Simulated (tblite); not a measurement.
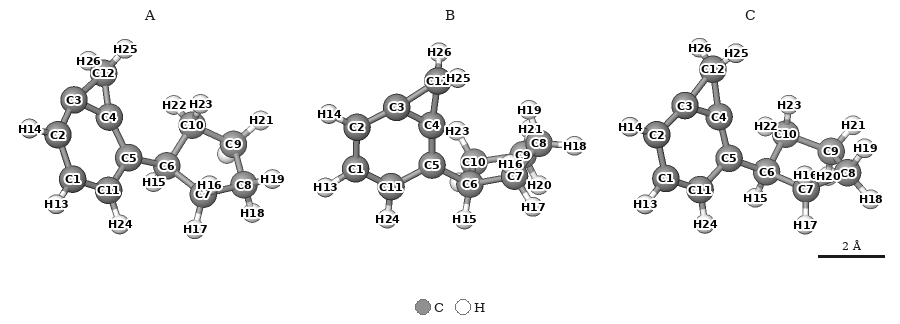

3 geometries from one relaxation of C12H14, in shuffled order. Style: ball-and-stick. Shown at a tilt.

Level of theory: tblite 0.8.0, GFN2-xTB geometry optimisation, gas phase. 

Question: Order the frames from highest to lowest energy.

Answer: A, C, B. They are steps 0, 126, 219, at +1.072 eV, +0.017 eV relative to the last. After 219 geometry steps the energy has fallen by 1.072 eV. The atom that moves furthest after the best rigid fit is H22 (2.53 Å). Largest moves by element: H 2.53 Å, C 1.67 Å. Some distances before and after: C4–C12 1.363 → 1.490 Å, C3–C12 1.543 → 1.489 Å, C5–C11 1.380 → 1.414 Å, C3–C4 1.402 → 1.377 Å. Among the angles between lasting bonds that change: C2–C3–C4 104.5° → 124.5°, C5–C4–C12 155.2° → 172.5°, C1–C2–C3 127.6° → 112.5°. Among other motions, torsion angles change about C5–C6 by about 95°. The run took 3.2 s on 2 threads of Intel(R) Xeon(R) Platinum 8259CL CPU @ 2.50GHz, with other jobs on the host.
